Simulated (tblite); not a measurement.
# Al2H5NO4: the cost of one run

Programs: tblite 0.8.0 and PySCF 2.14.0. All values are calculated, for the isolated system unless a continuum is named. Atoms count from 0, parts from 1.

### Step 1. The system as given

12 atoms, charge 0, multiplicity 1; geometry: distance geometry start.

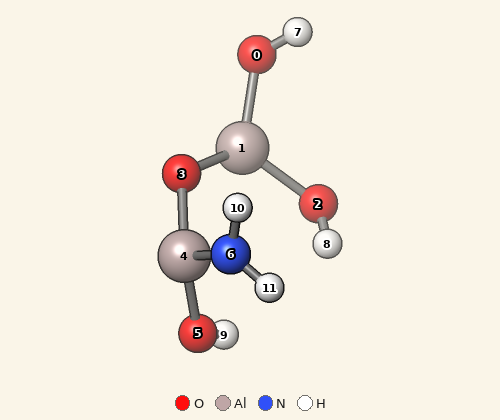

The starting geometry (oxygen red, aluminium light grey, nitrogen blue, hydrogen white), atoms numbered.

### Step 2. Relaxing the cluster with GFN2-xTB

Job settings and geometry (Å):

```
{"job": {"kind": "relax", "xc": "GFN2-xTB", "basis": "xTB"}, "charge": 0, "multiplicity": 1}
O     -1.158730     1.452099     2.253457
Al    -0.072893     1.692826     0.737860
O      1.781542     1.690919     1.037611
O     -0.660405     0.859910    -0.851136
Al     0.465176     0.323256    -2.227819
O      1.806749     1.510519    -2.746580
N      0.965100    -1.541142    -2.184710
H     -0.926293     0.880483     2.986336
H      2.427895     1.312296     0.440941
H      2.242016     2.119539    -2.158791
H      0.383252    -2.174465    -1.622277
H      1.964581    -1.757098    -2.184975
```

Level: GFN2-xTB geometry optimisation, gas phase.

Started as:

```sh
> OMP_NUM_THREADS=1 python cluster_run.py task.json out
```

One launch serves the whole session: the jobs run in the order shown.

**Question.** How long does this first job take on 1 thread of Arm Neoverse V1, shared host?

About 1.4 s.
